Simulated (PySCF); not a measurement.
```yaml
atoms:
  - { symbol: C, position_ang: [-2.5265, -1.1883, 0.0820] }
  - { symbol: C, position_ang: [-1.5310, -0.4102, 0.4252] }
  - { symbol: C, position_ang: [-0.0959, -0.2769, 0.7377] }
  - { symbol: C, position_ang: [0.9390, -0.6523, -0.3017] }
  - { symbol: Si, position_ang: [2.4609, 0.4984, -0.2488] }
  - { symbol: C, position_ang: [-0.9840, 0.9476, 0.5481] }
  - { symbol: O, position_ang: [-0.8552, 1.8089, -0.5427] }
  - { symbol: H, position_ang: [-2.4286, -2.2629, 0.0735] }
  - { symbol: H, position_ang: [-3.4918, -0.7885, -0.1866] }
  - { symbol: H, position_ang: [0.2203, -0.4745, 1.7562] }
  - { symbol: H, position_ang: [0.4858, -0.6310, -1.2960] }
  - { symbol: H, position_ang: [1.2439, -1.6875, -0.1323] }
  - { symbol: H, position_ang: [2.0550, 1.8829, -0.4719] }
  - { symbol: H, position_ang: [3.3851, 0.0616, -1.2991] }
  - { symbol: H, position_ang: [3.0966, 0.3643, 1.0637] }
  - { symbol: H, position_ang: [-1.2266, 1.5366, 1.4252] }
  - { symbol: H, position_ang: [-0.7540, 1.2838, -1.3435] }
```

Geometry: GFN2-xTB.

These are results of PBE0/pcSseg-1, SCF density, gas phase, non-relativistic (PySCF), not measurements.

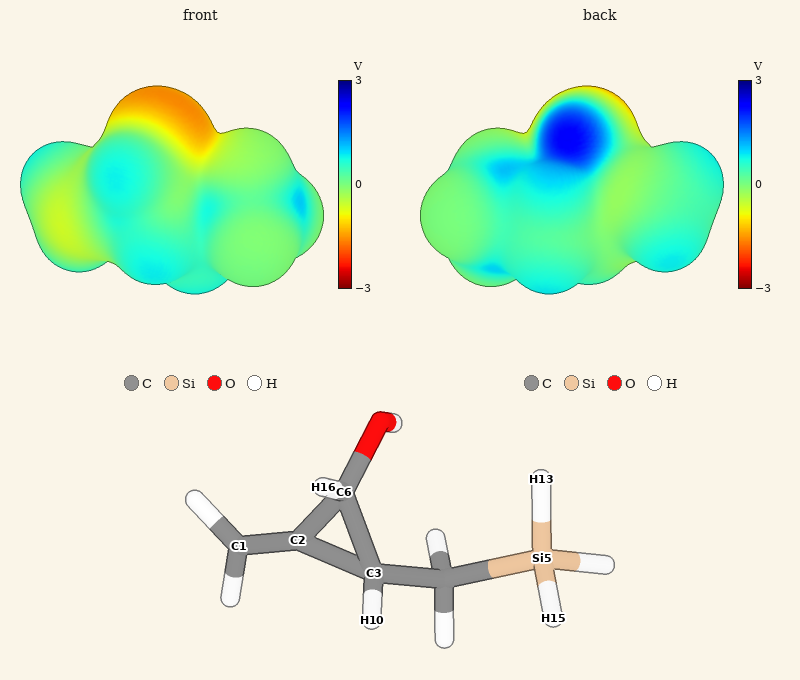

C5H10OSi. The molecular electrostatic potential painted on the density surface at 0.002 e/bohr³, seen from the front and from behind; red is negative and blue positive. The bare structure is drawn below in the same view.

Question: Where is the surface potential most negative and most positive?

Answer: The most negative region (about −1.6 V) lies over O7, the most positive (about +2.3 V) over H17. O7 is a likely acceptor of a hydrogen bond.

Question: How polar is the molecule by this calculation?

Answer: Its dipole moment is 1.64 D.

The PBE0/pcSseg-1 NMR shielding run behind this (17 atoms in its input) took 50 s (wall time) on one thread of Arm Neoverse N1, with a peak memory of 0.8 GiB. The host was shared with other jobs.
